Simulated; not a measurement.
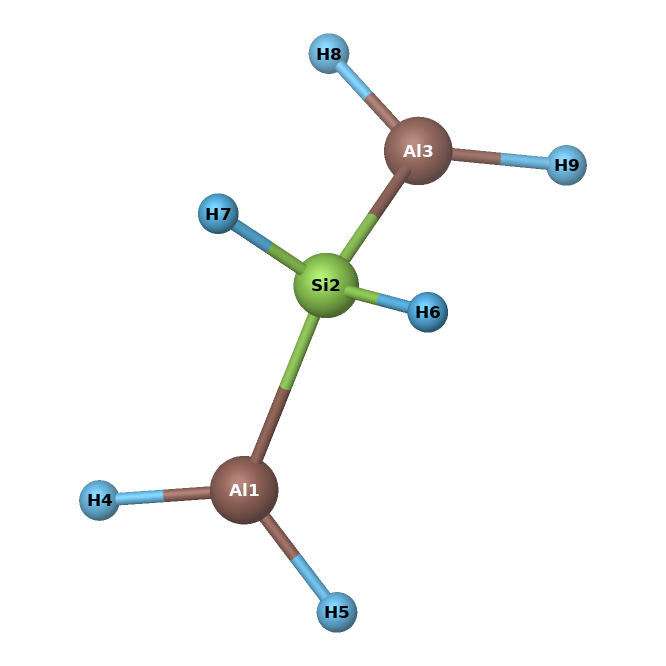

The geometry was computed by an optimisation with PBE0-D4/def2-TZVP. No frequency run is at hand to confirm it as a minimum.

Describe the coordination of atom 2.

Si2 has 4 neighbours (Al1 at 2.44, Al3 at 2.44, H6 at 1.49, H7 at 1.49 Å); the arrangement is tetrahedral.

How are the neighbours of atom 1 arranged?

Al1 has 3 neighbours (Si2 at 2.44, H4 at 1.59, H5 at 1.59 Å); the arrangement is trigonal planar.

Cost: the PBE0-D4/def2-TZVP relaxation behind this (9 atoms in its input) took 64 s (wall time) on 2 threads of Arm Neoverse V1. The host was shared, and the program was a development build.
